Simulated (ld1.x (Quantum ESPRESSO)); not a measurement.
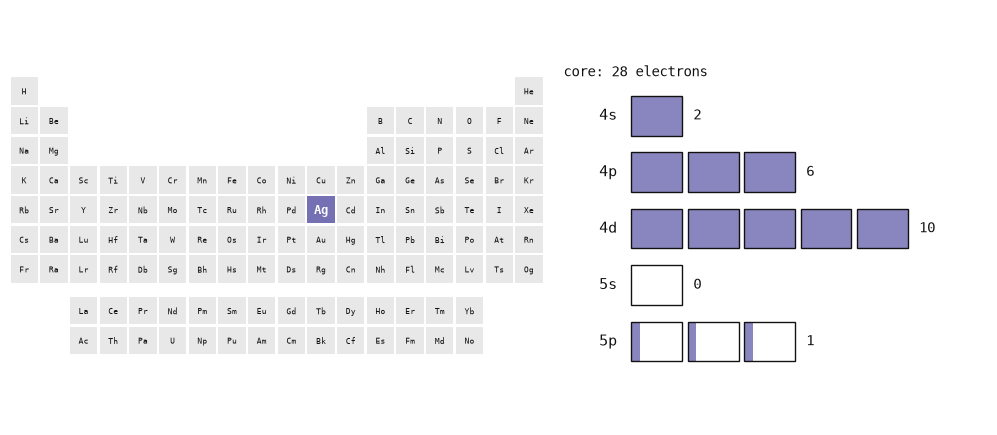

**Figure 1.** Left, the place of silver in the periodic table; right, the valence shells of the reference configuration: a box for each of the 2l + 1 orbitals, shaded by the share of the shell that is filled, with the electron count at the right. The shells are those of the unaltered input.

# Run report: Ag, pseudopotential generation

- system: silver (Ag, Z = 47), core [Ar] 3d10, reference valence 4s2 4p6 4d10 5s0 5p1, valence charge 19. (This line and the method describe the unaltered input from which the odd one was made.)
- method: PAW potential, PBE, scalar-relativistic, made with ld1.x (Quantum ESPRESSO) 7.5

### Outcome

- outcome: refused by the program
- hardware: 1 CPU thread, shared host

### What went wrong

One thing in this input was made wrong on purpose: occupation of 4D in the list raised by one against config. The generator stopped with the message “read_psconfig: occupations (l) wrong”.

### Input
```
 &input
   title='Ag', zed=47., rel=1, dft='PBE', iswitch=3,
   config='[Kr] 4d10 5s0 5p1',
   nld=3, rlderiv=1.80, eminld=-9.0, emaxld=5.0, deld=0.04
 /
 &inputp
   pseudotype=3, lpaw=.true., tm=.true., lloc=-2, rcloc=1.65,
   nlcc=.false.,
   which_augfun='BESSEL', rmatch_augfun=1.25,
   file_pseudopw='Ag.UPF', file_wfcaegen='ae.wfc', file_wfcncgen='nc.wfc', file_beta='beta', file_chi='chi', file_wfcusgen='us.wfc'
 /
6
4S  1  0   2.00   0.00  1.20  1.35  0.0
5S  2  0   0.00   0.00  1.20  1.35  0.0
4P  2  1   6.00   0.00  1.50  1.60  0.0
5P  3  1   1.00   0.00  1.50  1.60  0.0
4D  3  2  11.00   0.00  1.35  1.65  0.0
4D  3  2   0.00   1.35  1.35  1.65  0.0
 &test
   configts(1)='4s2 4p6 4d10 5s0 5p1'
 /
```

Launched with:
```bash
ld1.x < Ag.in > Ag.out
```

### The program's output
```
     Program LD1 v.7.5

 %%%%%%%%%%%%%%%%%%%%%%%%%%%%%%%%%%%%%%%%%%%%%%%%%%%%%%%%%%%%%%%%%%%%%%%%%%%%%%
     Error in routine read_psconfig (5):
     occupations (l) wrong
 %%%%%%%%%%%%%%%%%%%%%%%%%%%%%%%%%%%%%%%%%%%%%%%%%%%%%%%%%%%%%%%%%%%%%%%%%%%%%%

     stopping ...
```

The calculation behind this lasted 0.01 s of wall time on one thread (processor not recorded).
